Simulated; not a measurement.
# The atoms of amorphous Al₂O₃

Amorphous Al₂O₃ at 3.18 g/cm³. 75 atoms were melted at 4000 K with the pair potential of Pedone and co-workers (2006) and cooled to 300 K at 60 K/ps. After that cell and atoms were relaxed with PBE, which took the density from 3.05 to 3.18 g/cm³. The frame is the periodic cell; solids at its faces reach over the edge.

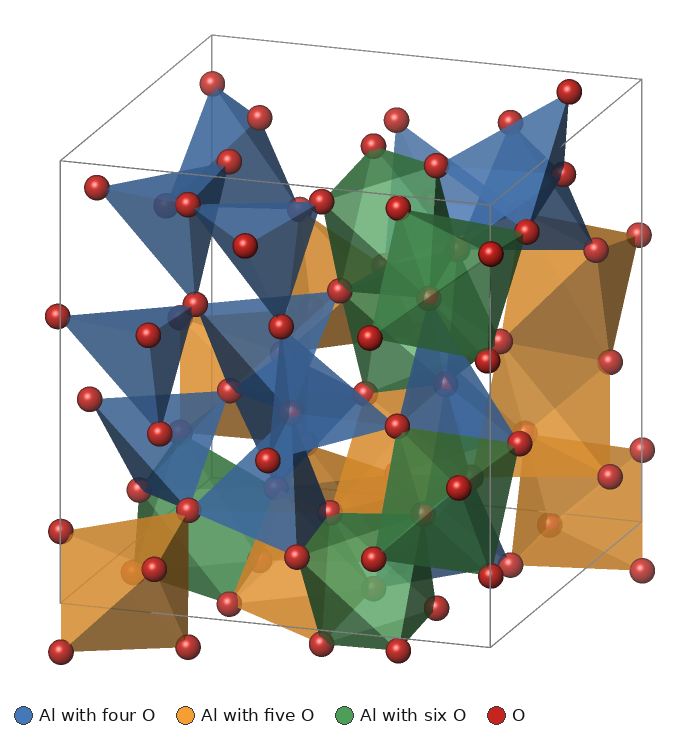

Each solid has an Al atom inside and that atom's O neighbours at its corners; the colour tells how many there are. 15 of the 30 Al atoms have four neighbours, 9 five and 6 six. Of the 132 pairs of neighbouring polyhedra, 111 share a corner and 21 an edge.

Unless a measurement is named, the values are calculated.

Cost of the run (cell relaxation, PBE, Al2O3, 75 atoms, k-mesh 1×1×1, cutoff 420 eV): 4.9 min of wall time on 8 threads of Intel Xeon at 2.10GHz (Emerald Rapids), shared host.
